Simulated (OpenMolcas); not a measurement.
# A workflow on quartet LiO

Aim: the energy (UHF/STO-3G), then a single-point energy (CASSCF(3,3)/STO-3G), then a single-point energy (CASPT2(3,3)/STO-3G), then the energy (SC-NEVPT2(3,3)/STO-3G), then the energy (MRCI(3,3)/STO-3G) of quartet LiO. 

Program for the calculation: OpenMolcas 26.06.

## (1) The molecule

LiO has 2 atoms, charge 0, and is taken as a quartet. As SMILES of the parent species, `[Li][O]`. The shape comes from GFN2-xTB, which is rough for such elements, and wasn't checked as a minimum. That shape belongs to the parent species and isn't relaxed for this state.

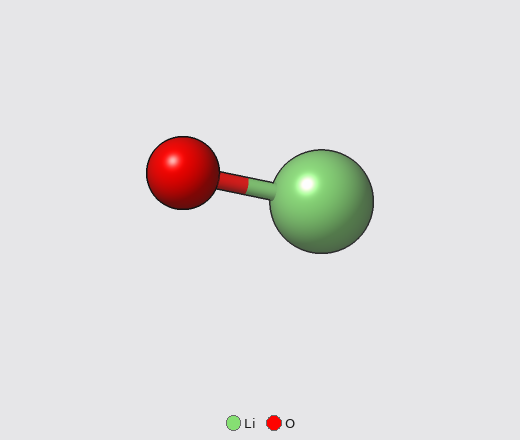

Viewed from a chosen angle; lithium green, oxygen red.

## (2) A single-point energy at UHF/STO-3G (run 1)

step1.input reads:

```
* LiO Hartree-Fock

&GATEWAY
  BasLib
  $CurrDir
  Coord
  2
  angstrom
  Li       0.000000       0.000000       0.000000
  O        0.000000       0.000000       1.565800
  Basis
  STO-3G
  Group
  NoSym

&SEWARD

&SCF
  UHF
  Spin
  4
  Scramble
  0.25
  PrOrbitals
  1 1
```

The basis set STO-3G is read from a file made from the Basis Set Exchange's data (not shown).

Launch:

```console
$ export MOLCAS_MEM=1860
$ pymolcas step1.input > step1.log
```

The program printed:

```text
--- Start Module: gateway ---
[...]
--- Stop Module: gateway /rc=_RC_ALL_IS_WELL_ ---
--- Start Module: seward ---
[...]
      Basis functions           10
--- Stop Module: seward /rc=_RC_ALL_IS_WELL_ ---
--- Start Module: scf ---
[...]
       Convergence after  31 Iterations
[...]
::    Total SCF energy                                -81.1159919935
[...]
      Total spin, S                                     1.5006763097
[...]
      Total electronic charge=   11.000000
      Total            charge=   -0.000000
[...]
      Dipole Moment (debye):
      Origin of the operator (angstrom)=    0.0000    0.0000    1.0884
                   X= -3.0865E-04               Y= -6.8824E-04               Z=  3.8002E+00           Total=  3.8002E+00
      Quadrupole Moment (debye*angstrom):
[...]
--- Stop Module: scf /rc=_RC_ALL_IS_WELL_ ---
[...]
```

Run time: 2.2 s. Hardware: 1 thread of Arm Neoverse V1, shared host; peak memory 0.37 GiB.

## (3) A single-point energy at CASSCF(3,3)/STO-3G (run 2)

step2.input reads:

```
* LiO CASSCF

&GATEWAY
 BasLib=$CurrDir
 Coord
 2
 angstrom
 Li       0.000000       0.000000       0.000000
 O        0.000000       0.000000       1.565800
 Basis=STO-3G
 Group=NoSym

&SEWARD

&RASSCF
 FileOrb=$CurrDir/step1.UnaOrb
 Spin=4
 Nactel=3 0 0
 Inactive=4
 Ras2=3
 OrbListing=Nothing
 OrbAppear=Compact
```

The basis set STO-3G is read from a file made from the Basis Set Exchange's data (not shown).

Launch:

```console
$ export MOLCAS_MEM=1860
$ pymolcas step2.input > step2.log
```

The program printed:

```text
--- Start Module: gateway ---
[...]
--- Stop Module: gateway /rc=_RC_ALL_IS_WELL_ ---
--- Start Module: seward ---
[...]
      Basis functions           10
--- Stop Module: seward /rc=_RC_ALL_IS_WELL_ ---
--- Start Module: rasscf ---
[...]
      Number of active orbitals                  3
[...]
      Spin quantum number                      1.5
[...]
      Active orbitals                            3
[...]
      Number of CSFs                             1
[...]
      Number of root(s) required                 1
[...]
      Convergence after  7 iterations
[...]
      printout of CI-coefficients larger than  0.05 for root  1
      energy=     -81.114600
      conf/sym  111     Coeff  Weight
             1  uuu   1.00000 1.00000
      Natural orbitals and occupation numbers for root  1
      sym 1:   1.000000   1.000000   1.000000
      ************************************************************************************************************************
      *                                                    Final results                                                     *
[...]
::    RASSCF root number  1 Total energy:    -81.11459966
[...]
      Total electronic charge=   11.000000
      Total            charge=   -0.000000
[...]
      Dipole Moment (debye):
      Origin of the operator (angstrom)=    0.0000    0.0000    1.0884
                   X= -2.7490E-04               Y= -6.5297E-04               Z=  3.8027E+00           Total=  3.8027E+00
      Quadrupole Moment (debye*angstrom):
[...]
--- Stop Module: rasscf /rc=_RC_ALL_IS_WELL_ ---
[...]
```

Wall time 1.7 s (1 thread of Arm Neoverse V1, shared host); peak memory 0.37 GiB.

## (4) The energy at CASPT2(3,3)/STO-3G (run 3)

step3.input reads:

```
&GATEWAY
  BasLib
  $CurrDir
  Coord
  2
  angstrom
  Li       0.000000       0.000000       0.000000
  O        0.000000       0.000000       1.565800
  Basis
  STO-3G
  Group
  NoSym

&SEWARD

&RASSCF
  FileOrb
  $CurrDir/step2.RasOrb
  Spin
  4
  Nactel
  3 0 0
  Inactive
  4
  Ras2
  3
  OrbListing
  Nothing
  OrbAppear
  Compact

&CASPT2
  Imaginary
  0.1
  Frozen
  1
```

The basis set STO-3G is read from a file made from the Basis Set Exchange's data (not shown).

Launch:

```console
$ export MOLCAS_MEM=1860
$ pymolcas step3.input > step3.log
```

The program printed:

```text
--- Start Module: gateway ---
[...]
--- Stop Module: gateway /rc=_RC_ALL_IS_WELL_ ---
[...]
      Basis functions           10
[...]
--- Start Module: rasscf ---
[...]
      Number of active orbitals                  3
[...]
      Spin quantum number                      1.5
[...]
      Active orbitals                            3
[...]
      Number of CSFs                             1
[...]
      Number of root(s) required                 1
[...]
      Convergence after  4 iterations
[...]
      printout of CI-coefficients larger than  0.05 for root  1
      energy=     -81.114600
      conf/sym  111     Coeff  Weight
             1  uuu   1.00000 1.00000
      Natural orbitals and occupation numbers for root  1
      sym 1:   1.000000   1.000000   1.000000
      ************************************************************************************************************************
      *                                                    Final results                                                     *
[...]
::    RASSCF root number  1 Total energy:    -81.11459967
[...]
      Total electronic charge=   11.000000
      Total            charge=   -0.000000
[...]
      Dipole Moment (debye):
      Origin of the operator (angstrom)=    0.0000    0.0000    1.0884
                   X= -2.6170E-04               Y= -6.2591E-04               Z=  3.8027E+00           Total=  3.8027E+00
      Quadrupole Moment (debye*angstrom):
[...]
--- Stop Module: rasscf /rc=_RC_ALL_IS_WELL_ ---
--- Start Module: caspt2 ---
[...]
      E2 (Variational):          -0.0059367821
      Total energy:             -81.1205364473
[...]
      Reference weight:           0.99680
[...]
::    CASPT2 Root  1     Total energy:    -81.12053645
[...]
--- Stop Module: caspt2 /rc=_RC_ALL_IS_WELL_ ---
[...]
```

Wall time 1.8 s (1 thread of Arm Neoverse V1, shared host); peak memory 0.37 GiB.

## (5) A single-point energy at SC-NEVPT2(3,3)/STO-3G (run 4)

step4.input reads:

```
&gateway
 baslib
 $CurrDir
 coord
 2
 angstrom
 Li       0.000000       0.000000       0.000000
 O        0.000000       0.000000       1.565800
 basis
 STO-3G
 group
 NoSym

&seward

&rasscf
 fileorb
 $CurrDir/step2.RasOrb
 spin
 4
 nactel
 3 0 0
 inactive
 4
 ras2
 3
 orblisting
 Nothing
 orbappear
 Compact

&caspt2
 sc-nevpt2
 frozen
 1
```

The basis set STO-3G is read from a file made from the Basis Set Exchange's data (not shown).

Launch:

```console
$ export MOLCAS_MEM=1860
$ pymolcas step4.input > step4.log
```

The program printed:

```text
--- Start Module: gateway ---

                                              &GATEWAY

                       available to each process: 1.9 GB of memory, 1 thread

 Basis Set     1 Label: LI.STO-3G
 Basis set is read from library:.
 basistype.tbl is not found

 Basis Set     2 Label: O.STO-3G
 Basis set is read from library:.
 basistype.tbl is not found

++    Symmetry information:
      ---------------------

                    Character Table for C1

[... 178 lines left out ...]
      Note: transformation to natural orbitals
[... 7 lines left out ...]
      Natural orbitals and occupation numbers for root  1
[... 20 lines left out ...]
      Final state energy(ies):
[... 60 lines left out ...]
      Natural orbitals for root   1 are written to the RASORB.1 file
[... 75 lines left out ...]
 Compute H0 matrices for state    1
[... 14 lines left out ...]
--- Stop Module: caspt2 /rc=-6 ---

.########################.
.# Non-zero return code #.
.########################.

    Timing: Wall=1.51 User=1.12 System=0.38
```

Wall time 1.8 s (1 thread of Arm Neoverse V1, shared host); peak memory 0.37 GiB.

The run ended with an error.

## (6) A single-point energy at MRCI(3,3)/STO-3G (run 5)

step5.inp reads:

```
&GATEWAY
 BasLib = $CurrDir
 Coord
 2
 angstrom
 Li       0.000000       0.000000       0.000000
 O        0.000000       0.000000       1.565800
 Basis = STO-3G
 Group = NoSym

&SEWARD

&RASSCF
 FileOrb = $CurrDir/step2.RasOrb
 Spin = 4
 Nactel = 3 0 0
 Inactive = 4
 Ras2 = 3
 OrbListing = Nothing
 OrbAppear = Compact

&MOTRA
 LumOrb
 Frozen = 1

&GUGA
 Electrons = 9
 Spin = 4
 Inactive = 3
 Active = 3
 CIAll = 1

&MRCI
 SDCI
```

The basis set STO-3G is read from a file made from the Basis Set Exchange's data (not shown).

Launch:

```console
$ export MOLCAS_MEM=1860
$ pymolcas step5.inp > step5.log
```

The program printed:

```text
--- Start Module: gateway ---
[...]
--- Stop Module: gateway /rc=_RC_ALL_IS_WELL_ ---
[...]
      Basis functions           10
[...]
      Number of active orbitals                  3
[...]
      Spin quantum number                      1.5
[...]
      Active orbitals                            3
[...]
      Number of CSFs                             1
[...]
      Number of root(s) required                 1
[...]
      Convergence after  4 iterations
[...]
      printout of CI-coefficients larger than  0.05 for root  1
      energy=     -81.114600
      conf/sym  111     Coeff  Weight
             1  uuu   1.00000 1.00000
      Natural orbitals and occupation numbers for root  1
      sym 1:   1.000000   1.000000   1.000000
      ************************************************************************************************************************
      *                                                    Final results                                                     *
[...]
::    RASSCF root number  1 Total energy:    -81.11459967
[...]
      Dipole Moment (debye):
      Origin of the operator (angstrom)=    0.0000    0.0000    1.0884
                   X= -2.6170E-04               Y= -6.2591E-04               Z=  3.8027E+00           Total=  3.8027E+00
      Quadrupole Moment (debye*angstrom):
[...]
--- Start Module: guga ---
[...]
--- Stop Module: guga /rc=_RC_ALL_IS_WELL_ ---
--- Start Module: mrci ---
[...]
       (But an ACPF correction will be computed)
       USE THE DEFAULT ACPF G-VALUE GFAC=  0.22222222222222221
[...]
                      CI ENERGY:   -81.12272826
[...]
                ACPF CORRECTION:    -0.00006079
[...]
      Total electronic charge=   11.000000
      Total            charge=   -0.000000
[...]
     ACPF CORRECTION:     -0.00006079
[...]
  CI State   1     Total energy:    -81.12272826     QDav:     -0.00007833     QACPF:     -0.00006079
[...]
```

It took 1.9 s on 1 thread of Arm Neoverse V1, shared host; peak memory 0.37 GiB.

## (7) Results

| quantity | value |
| --- | --- |
| run 1, UHF/STO-3G: total energy | -81.11599 Eh |
| run 1, UHF/STO-3G: dipole moment | 3.80 D |
| run 1, UHF/STO-3G: HOMO energy (highest over α and β) | -4.12 eV |
| run 1, UHF/STO-3G: LUMO energy (lowest over α and β) | 2.83 eV |
| run 1, UHF/STO-3G: ⟨S²⟩ | 3.753 |
| run 2, CASSCF(3,3)/STO-3G: total energy | -81.11460 Eh |
| run 2, CASSCF(3,3)/STO-3G: dipole moment (CASSCF density) | 3.80 D |
| run 3, CASPT2(3,3)/STO-3G: total energy | -81.12054 Eh |
| run 3, CASPT2(3,3)/STO-3G: dipole moment (CASSCF density) | 3.80 D |
| run 5, MRCI(3,3)/STO-3G: total energy | -81.12273 Eh |
| run 5, MRCI(3,3)/STO-3G: dipole moment (CASSCF density) | 3.80 D |
| run 4, SC-NEVPT2(3,3)/STO-3G | no result (crashed) |

**Reading.** 1 of the 5 runs did not end normally.
